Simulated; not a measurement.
**Na2H6Pt: a trial structure relaxed**

Aim: relax Na2H6Pt from this start, MgV2O6 type (C2/m, No. 12), and see where it ends.

Program: an electronic-structure code. Level of theory: DFT PBE, scalar-relativistic, plane waves, PAW. These are calculated values, not measurements.

**1. The starting structure**

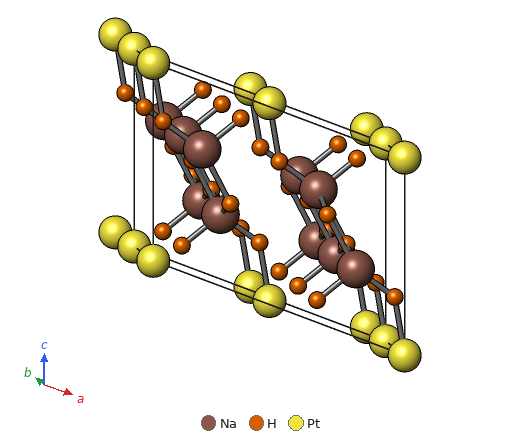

Start, viewed slightly off an axis; sodium brown, hydrogen orange, platinum yellow. 1×2×1 cells are drawn. Atoms on the faces are drawn again on the opposite ones. The cell drawn here is the conventional one.

As a file:

```
CELL_PARAMETERS angstrom
4.64774 -1.75411 0.00000
4.64774 1.75411 0.00000
-2.50083 0.00000 6.26205
ATOMIC_POSITIONS crystal
Na 0.80514 0.80514 0.34360
Na 0.19486 0.19486 0.65640
H 0.96070 0.96070 0.27640
H 0.03930 0.03930 0.72360
H 0.69300 0.69300 0.56520
H 0.30700 0.30700 0.43480
H 0.65170 0.65170 0.11330
H 0.34830 0.34830 0.88670
Pt 0.00000 0.00000 0.00000
```

**2. Probe: one point at the start**

File input.yaml:

```yaml
crystal:
  lattice:
    - [4.6477396584, -1.7541097407, 0.0]
    - [4.6477396584, 1.7541097407, 0.0]
    - [-2.500833556, 0.0, 6.262051561]
  atoms:
    - { symbol: Na, position: [0.80514, 0.80514, 0.3436] }
    - { symbol: Na, position: [0.19486, 0.19486, 0.6564] }
    - { symbol: H, position: [0.9607, 0.9607, 0.2764] }
    - { symbol: H, position: [0.0393, 0.0393, 0.7236] }
    - { symbol: H, position: [0.693, 0.693, 0.5652] }
    - { symbol: H, position: [0.307, 0.307, 0.4348] }
    - { symbol: H, position: [0.6517, 0.6517, 0.1133] }
    - { symbol: H, position: [0.3483, 0.3483, 0.8867] }
    - { symbol: Pt, position: [0.0, 0.0, 0.0] }
basis:
  ecutwfc: 420
kpoints:
  mp_grid: { grid: [6, 6, 4] }
hamiltonian:
  xc: pbe
scf:
  occupations: { method: gaussian, width: 0.1 }
  lower_state_search: "off"
output:
  forces: true
  stress: true
  eigenvalues: true
```

On the command line:

```
dft run input.yaml --threads 1 --pin off --max-ram 2560MiB --backend cpu --events-out ev --progress --plain --runs-dir out
```

Standard output (excerpt; [...] marks lines left out):

```text
Warning: RAYON_NUM_THREADS=1 ignored (pool sized by the plan → 1); use --threads N
[...]
Pseudopotentials: kind: paw
Pseudopotential: Na, paw, valence charge 9, recommended cutoff 420 eV (normal), Na.paw
Pseudopotential: H, paw, valence charge 1, recommended cutoff 420 eV (normal), H.paw
Pseudopotential: Pt, paw, valence charge 18, recommended cutoff 420 eV (normal), Pt.paw
Functional definition: PBE
[...]
Crystal: 9 atoms, lattice volume = 102.105 Å³
Basis set: ecut = 420 eV, 2007 PW (Γ), exchange–correlation on 72×72×96 points (8 copies of the dense FFT grid, shifted against one another)
Bands: 30, of which v1, the nominal top of the filled ones, is band 21 counted from 1 (20 counted from 0)
Symmetry: 4 space group operations
[...]
Entropy (-TS):   -0.018689 eV (-2.077 meV/atom)
Fermi energy:    2.754353 eV
[...]
--- Forces (eV/Å), atoms counted from 1 ---
  atom   1  Na    -0.39165709     0.00000000     1.26759947
  atom   2  Na     0.39165709    -0.00000000    -1.26759947
  atom   3  H      3.24646547    -0.00000000    -2.57116140
  atom   4  H     -3.24646547     0.00000000     2.57116140
  atom   5  H      0.42412455    -0.00000000    -0.46633829
  atom   6  H     -0.42412455     0.00000000     0.46633829
  atom   7  H     -2.54255209    -0.00000000    -2.78060132
  atom   8  H      2.54255209     0.00000000     2.78060132
[...]
--- Stress (GPa, compression-positive) ---
        4.571953       0.000000       4.728787
        0.000000      -5.993386      -0.000000
        4.728783      -0.000000      -2.780531
  P = ⅓ Tr σ = -1.4007 GPa (-14.007 kbar)
--- Band table (eV; the first three rows and the last of 47) ---
[...]
```

Run time: 7.3 s. Hardware: 1 thread of Arm Neoverse V1, shared host; peak memory 0.41 GiB.

From the probe: pressure -1.4 GPa, largest force 4.14 eV/Å, gap on this mesh none (metal). With stress or forces this large, a rough relaxation on a coarse mesh goes ahead of the careful one.

(Part 1 of 4 ends here.)
